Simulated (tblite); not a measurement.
## Run report: C$_{5}$H$_{8}$GeN$_{2}$S, geometry relaxation

- system: C$_{5}$H$_{8}$GeN$_{2}$S
- method: GFN2-xTB geometry optimisation, gas phase (tblite 0.8.0)

It belongs to a series of runs on one base structure; here: H on Ge replaced by N=CH2.

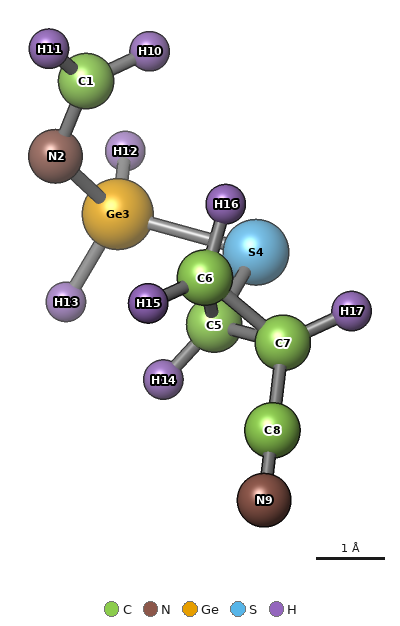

*The structure as given in the input (ball-and-stick view, seen at an oblique angle; atoms are numbered from 1 in the order of the input). Sticks mark near contacts.*

Bond lengths as drawn: C–C 1.46 to 1.52 Å, C–H 1.08 to 1.12 Å, C–N 1.16 to 1.29 Å, C–S 1.81 Å, Ge–H 1.54 to 1.55 Å, Ge–N 1.86 Å and Ge–S 2.22 Å.

## The input
```
{"job": {"kind": "relax", "xc": "GFN2-xTB", "basis": "xTB"}, "charge": 0, "multiplicity": 1}
C      2.807100     0.702900     0.095100
N      2.252000     0.198300    -0.957900
Ge     1.567300    -1.526600    -0.920800
S     -0.048200    -1.653000     0.600000
C     -1.075600    -0.404700    -0.210300
C     -0.871000     1.008600     0.307000
C     -2.108800     0.228100     0.698000
C     -3.324200     0.674600     0.022400
N     -4.288000     1.017100    -0.519100
H      2.856700     0.146900     1.030200
H      3.195000     1.711100     0.053200
H      2.679800    -2.534900    -0.579100
H      0.965400    -1.858400    -2.308300
H     -1.340700    -0.492800    -1.295600
H     -1.008600     1.807200    -0.458600
H     -0.115600     1.105800     1.132800
H     -2.149600    -0.118400     1.759500
```

The first line tells a small driver script what to run in tblite; the rest is the geometry in Å.

Run on 1 CPU thread, shared host.

Run as:
```bash
OMP_NUM_THREADS=1 python <driver script> task.json out
```

## What the program printed
```
step      E/eV     max force
  0    -699.57944    2.490
  1    -699.69807    3.280
  2    -699.78550    2.779
  3    -699.83142    2.164
  4    -699.87348    0.421
  5    -699.88576    0.305
  6    -699.89916    0.497
  7    -699.91053    0.384
  8    -699.91738    0.172
  9    -699.92193    0.162
 10    -699.92575    0.191
 11    -699.92988    0.187
 12    -699.93400    0.172
 13    -699.93760    0.131
 14    -699.94062    0.132
 15    -699.94373    0.143
 16    -699.94707    0.162
 17    -699.95005    0.137
 18    -699.95236    0.104
 19    -699.95405    0.121
 20    -699.95547    0.133
 21    -699.95688    0.100
 22    -699.95814    0.079
 23    -699.95908    0.061
 24    -699.95976    0.059
 25    -699.96045    0.068
 26    -699.96133    0.089
 27    -699.96229    0.084
 28    -699.96298    0.046
 29    -699.96331    0.038
 30    -699.96351    0.032
 31    -699.96371    0.040
 32    -699.96391    0.032
 33    -699.96405    0.033
 34    -699.96418    0.037
 35    -699.96432    0.031
 36    -699.96448    0.029
 37    -699.96460    0.023
 38    -699.96467    0.022
 39    -699.96474    0.021
 40    -699.96484    0.027
 41    -699.96497    0.030
 42    -699.96512    0.034
 43    -699.96525    0.034
 44    -699.96538    0.031
 45    -699.96554    0.035
 46    -699.96579    0.045
 47    -699.96608    0.047
 48    -699.96635    0.038
 49    -699.96655    0.033
 50    -699.96675    0.038
 51    -699.96703    0.063
 52    -699.96743    0.072
 53    -699.96789    0.063
 54    -699.96832    0.068
 55    -699.96867    0.049
 56    -699.96901    0.050
 57    -699.96945    0.056
 58    -699.97000    0.053
 59    -699.97059    0.063
 60    -699.97121    0.065
 61    -699.97190    0.066
 62    -699.97269    0.076
 63    -699.97349    0.118
 64    -699.97383    0.166
 65    -699.97498    0.101
 66    -699.97595    0.089
 67    -699.97745    0.109
 68    -699.97901    0.117
 69    -699.98055    0.094
 70    -699.98132    0.189
 71    -699.98275    0.122
 72    -699.98413    0.091
 73    -699.98676    0.199
 74    -699.98802    0.088
 75    -699.99028    0.108
 76    -699.99307    0.117
 77    -699.99431    0.147
 78    -699.99568    0.094
 79    -699.99688    0.071
 80    -699.99760    0.063
 81    -699.99818    0.067
 82    -699.99873    0.057
 83    -699.99913    0.051
 84    -699.99944    0.045
 85    -699.99979    0.045
 86    -700.00031    0.063
 87    -700.00108    0.078
 88    -700.00196    0.076
 89    -700.00278    0.083
 90    -700.00350    0.092
 91    -700.00423    0.080
 92    -700.00487    0.057
 93    -700.00522    0.032
 94    -700.00536    0.031
 95    -700.00546    0.027
 96    -700.00560    0.029
 97    -700.00582    0.043
 98    -700.00611    0.044
 99    -700.00641    0.046
100    -700.00672    0.043
101    -700.00705    0.043
102    -700.00738    0.045
103    -700.00765    0.037
104    -700.00784    0.036
105    -700.00799    0.034
106    -700.00815    0.076
107    -700.00830    0.100
108    -700.00851    0.039
109    -700.00872    0.049
110    -700.00878    0.031
111    -700.00883    0.015
112    -700.00887    0.017
113    -700.00891    0.026
114    -700.00899    0.028
115    -700.00908    0.020
116    -700.00917    0.020
117    -700.00923    0.015
118    -700.00927    0.015
119    -700.00931    0.019
120    -700.00936    0.017
121    -700.00940    0.013
122    -700.00945    0.014
123    -700.00950    0.017
124    -700.00955    0.021
125    -700.00959    0.018
126    -700.00961    0.014
127    -700.00963    0.017
128    -700.00966    0.019
129    -700.00970    0.023
130    -700.00975    0.022
131    -700.00980    0.014
132    -700.00984    0.012
133    -700.00987    0.016
134    -700.00991    0.019
135    -700.00995    0.017
136    -700.00999    0.014
137    -700.01003    0.020
138    -700.01008    0.021
139    -700.01012    0.018
140    -700.01017    0.017
141    -700.01022    0.017
142    -700.01030    0.023
143    -700.01042    0.030
144    -700.01057    0.028
145    -700.01072    0.030
146    -700.01082    0.027
147    -700.01090    0.042
148    -700.01098    0.024
149    -700.01106    0.011
150    -700.01109    0.014
151    -700.01113    0.020
152    -700.01115    0.026
153    -700.01118    0.025
154    -700.01121    0.024
155    -700.01126    0.019
156    -700.01132    0.019
157    -700.01136    0.016
158    -700.01139    0.020
159    -700.01141    0.019
160    -700.01144    0.014
161    -700.01147    0.009
```

## Trajectory as extended XYZ (Å, eV, eV/Å), 6 of the 162 frames kept, from step=0 to step=161
```
17
Properties=species:S:1:pos:R:3:forces:R:3 step=0 energy=-699.57944
C     2.8071    0.7029    0.0951   -1.2120  -1.1400  -1.8530
N     2.2520    0.1983   -0.9579    0.9970   0.9970   1.6490
Ge    1.5673   -1.5266   -0.9208    0.0950  -0.5270  -0.3300
S    -0.0482   -1.6530    0.6000   -0.1360  -0.1330  -0.4490
C    -1.0756   -0.4047   -0.2103   -0.1330   0.8240  -0.0900
C    -0.8710    1.0086    0.3070    0.2870  -0.2000  -0.1120
C    -2.1088    0.2281    0.6980   -0.6900   0.4190  -0.2220
C    -3.3242    0.6746    0.0224   -0.5690  -0.1660   0.2720
N    -4.2880    1.0171   -0.5191    1.5110  -0.4750   0.7580
H     2.8567    0.1469    1.0302    0.2060   0.2330   0.1600
H     3.1950    1.7111    0.0532    0.0300  -0.0030   0.0030
H     2.6798   -2.5349   -0.5791   -0.2820   0.1570  -0.0430
H     0.9654   -1.8584   -2.3083    0.2410   0.2530   0.4050
H    -1.3407   -0.4928   -1.2956    0.3650  -0.2910   1.1150
H    -1.0086    1.8072   -0.4586    0.4090  -0.5220   1.0370
H    -0.1156    1.1058    1.1328   -0.7850   0.3040  -1.1740
H    -2.1496   -0.1184    1.7595   -0.3330   0.2690  -1.1250
17
Properties=species:S:1:pos:R:3:forces:R:3 step=32 energy=-699.96391
C     2.8146    0.7126    0.0872    0.0010   0.0120   0.0180
N     2.2915    0.1052   -0.8759   -0.0010  -0.0110   0.0140
Ge    1.5876   -1.6071   -0.9133    0.0110   0.0080   0.0020
S    -0.1270   -1.7392    0.4914   -0.0050  -0.0030   0.0180
C    -1.0663   -0.3654   -0.2018   -0.0180   0.0250  -0.0090
C    -0.8645    1.0210    0.3078    0.0200  -0.0010  -0.0100
C    -2.1209    0.2696    0.6712   -0.0110  -0.0260  -0.0070
C    -3.3495    0.6408    0.0636   -0.0110  -0.0070   0.0130
N    -4.3327    0.9392   -0.4406    0.0010   0.0070   0.0010
H     2.9852    0.3051    1.0887    0.0060  -0.0060  -0.0200
H     3.1301    1.7447   -0.0556    0.0070  -0.0110  -0.0180
H     2.5476   -2.7244   -0.5821    0.0030   0.0070   0.0160
H     1.1039   -1.7063   -2.3349   -0.0020   0.0040  -0.0080
H    -1.3078   -0.5036   -1.2483    0.0050   0.0100  -0.0070
H    -0.9351    1.8364   -0.3972   -0.0130   0.0080   0.0000
H    -0.1492    1.1782    1.1010    0.0220  -0.0060   0.0000
H    -2.2145   -0.0946    1.6874   -0.0160  -0.0100  -0.0010
17
Properties=species:S:1:pos:R:3:forces:R:3 step=64 energy=-699.97383
C     2.9607    0.7166    0.0275   -0.0410   0.0870   0.0380
N     2.2647    0.1379   -0.8363   -0.1230  -0.0850  -0.0720
Ge    1.6155   -1.5923   -0.8579   -0.0420  -0.0040   0.0150
S    -0.2159   -1.7536    0.3946    0.0310   0.0200  -0.0430
C    -1.1429   -0.3484   -0.2601   -0.0190  -0.0600   0.0110
C    -0.9365    0.9985    0.3382   -0.0010   0.0000  -0.0040
C    -2.2027    0.2344    0.6447    0.0320   0.0470   0.0350
C    -3.4307    0.6827    0.0898    0.0490  -0.0900  -0.0770
N    -4.4174    1.0390   -0.3674   -0.0200   0.0320   0.0000
H     3.3286    0.2743    0.9549    0.0760  -0.0310   0.0270
H     3.2160    1.7616   -0.1345    0.0390   0.0250   0.0220
H     2.5567   -2.6709   -0.3711    0.0050  -0.0220   0.0310
H     1.2906   -1.7784   -2.3161   -0.0170   0.0170  -0.0010
H    -1.3638   -0.4387   -1.3152   -0.0110   0.0320  -0.0040
H    -1.0043    1.8580   -0.3127    0.0090   0.0150   0.0190
H    -0.2159    1.0902    1.1377   -0.0060   0.0360  -0.0060
H    -2.3095   -0.1989    1.6324    0.0380  -0.0190   0.0110
17
Properties=species:S:1:pos:R:3:forces:R:3 step=97 energy=-700.00582
C     2.9909    0.7137   -0.0003    0.0120   0.0120  -0.0140
N     2.0648    0.1689   -0.6430    0.0090  -0.0050   0.0030
Ge    1.5854   -1.5961   -0.7893   -0.0120  -0.0210  -0.0200
S    -0.2817   -1.7842    0.3792    0.0060  -0.0170   0.0180
C    -1.1474   -0.3401   -0.2678   -0.0040  -0.0360   0.0070
C    -0.9359    0.9947    0.3555   -0.0360   0.0110   0.0200
C    -2.2169    0.2414    0.6248    0.0100   0.0160   0.0060
C    -3.4351    0.6775    0.0399    0.0110  -0.0070   0.0080
N    -4.4191    1.0227   -0.4325    0.0300   0.0090  -0.0050
H     3.7550    0.1912    0.5812    0.0000  -0.0010  -0.0050
H     3.0659    1.7990   -0.0129    0.0110   0.0170   0.0060
H     2.5521   -2.6534   -0.2876   -0.0110   0.0010  -0.0070
H     1.3081   -1.7533   -2.2633    0.0110   0.0180   0.0210
H    -1.3477   -0.3981   -1.3290   -0.0100  -0.0030  -0.0120
H    -0.9752    1.8639   -0.2843   -0.0060   0.0030  -0.0040
H    -0.2353    1.0731    1.1735   -0.0040  -0.0030  -0.0050
H    -2.3349   -0.2089    1.6044   -0.0170   0.0050  -0.0160
17
Properties=species:S:1:pos:R:3:forces:R:3 step=129 energy=-700.00970
C     3.0357    0.7233   -0.0143   -0.0100  -0.0200   0.0050
N     2.0626    0.1821   -0.5869    0.0120   0.0120   0.0050
Ge    1.5709   -1.5763   -0.7640    0.0080  -0.0070   0.0130
S    -0.2816   -1.7976    0.4233    0.0020   0.0040   0.0020
C    -1.1613   -0.3703   -0.2421    0.0020   0.0030   0.0000
C    -0.9519    0.9725    0.3670   -0.0030   0.0020  -0.0010
C    -2.2386    0.2286    0.6292   -0.0010  -0.0010  -0.0040
C    -3.4319    0.6815    0.0068   -0.0020  -0.0050   0.0020
N    -4.3851    1.0547   -0.5057    0.0070  -0.0060   0.0040
H     3.8463    0.1956    0.4956   -0.0040   0.0060  -0.0100
H     3.1036    1.8097   -0.0131    0.0060  -0.0030   0.0000
H     2.5424   -2.6577   -0.3248   -0.0120   0.0070  -0.0050
H     1.2599   -1.6746   -2.2343   -0.0010  -0.0020  -0.0090
H    -1.3557   -0.4417   -1.3044    0.0080  -0.0010   0.0000
H    -0.9805    1.8341   -0.2837   -0.0070   0.0040   0.0030
H    -0.2572    1.0559    1.1893   -0.0040  -0.0010  -0.0010
H    -2.3846   -0.2077    1.6105   -0.0010   0.0060  -0.0050
17
Properties=species:S:1:pos:R:3:forces:R:3 step=161 energy=-700.01147
C     3.1296    0.6871   -0.0348    0.0060   0.0020  -0.0010
N     2.1078    0.1910   -0.5612   -0.0020  -0.0050  -0.0050
Ge    1.5661   -1.5516   -0.7523    0.0000   0.0020  -0.0050
S    -0.2545   -1.7432    0.4853   -0.0050   0.0070   0.0010
C    -1.1545   -0.3439   -0.2125   -0.0040  -0.0020   0.0020
C    -1.0081    1.0082    0.3944    0.0030  -0.0040  -0.0010
C    -2.2765    0.2227    0.6234   -0.0010  -0.0040  -0.0020
C    -3.4676    0.6270   -0.0345   -0.0020   0.0040  -0.0030
N    -4.4204    0.9596   -0.5751    0.0020  -0.0020  -0.0010
H     3.9531    0.1212    0.4081    0.0030   0.0040   0.0030
H     3.2330    1.7704   -0.0106   -0.0010  -0.0010   0.0050
H     2.5249   -2.6633   -0.3681   -0.0010   0.0000   0.0050
H     1.1999   -1.6196   -2.2122   -0.0050   0.0010  -0.0050
H    -1.3140   -0.4253   -1.2802    0.0020  -0.0010   0.0070
H    -1.0468    1.8652   -0.2620   -0.0040   0.0000   0.0050
H    -0.3431    1.1189    1.2376    0.0060   0.0000  -0.0030
H    -2.4358   -0.2123    1.6032    0.0030   0.0000  -0.0020
```

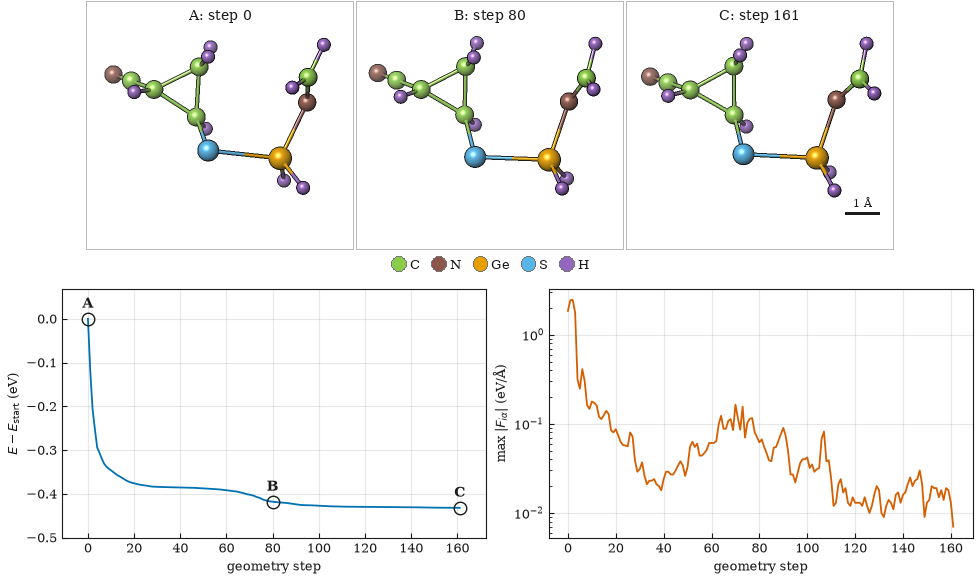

*Frames of the relaxation (ball-and-stick view, seen at a tilt) above the curves, on which the letters mark them (steps are counted from 0).*

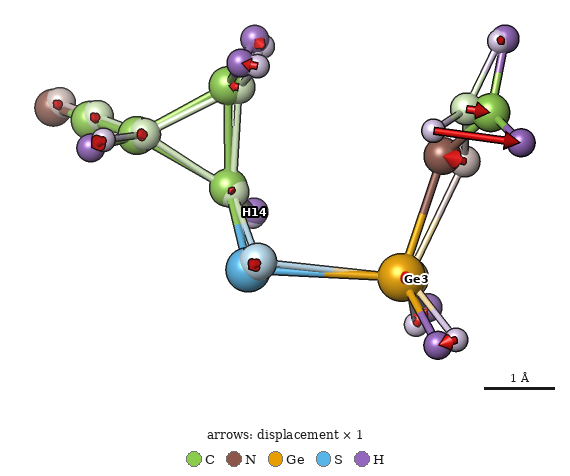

*Start (faint) and end (solid) with the displacements as red arrows, at true length (ball-and-stick view, seen at a tilt). The two geometries are laid on each other by the best rigid fit.*

Over 161 geometry steps the energy falls by 0.432 eV. The largest force component goes from 1.9 to 0.007 eV/Å. H10 moves most after the best rigid fit: 1.27 Å. Largest moves by element: H 1.27 Å, N 0.42 Å, C 0.35 Å, S 0.25 Å, Ge 0.18 Å. Distances before and after: Ge3–H13 1.548 → 1.507 Å, C1–N2 1.293 → 1.252 Å, C7–C8 1.460 → 1.420 Å, C5–H14 1.121 → 1.083 Å. Among the angles that change: C1–N2–Ge3 120.3° → 131.4°, N2–Ge3–H12 110.3° → 118.9°, S4–C5–H14 120.9° → 113.4°. (Atoms are counted from 1 in the order of the input.)

## Results in brief

```json
{"quantity": "outcome", "value": "converged"}
{"quantity": "total energy", "value": "−700.0115 eV"}
{"quantity": "wall time", "value": "1.4 s"}
{"quantity": "peak memory", "value": "0.18 GiB"}
```

Hardware: one thread of Arm Neoverse V1. The machine was shared with other jobs.
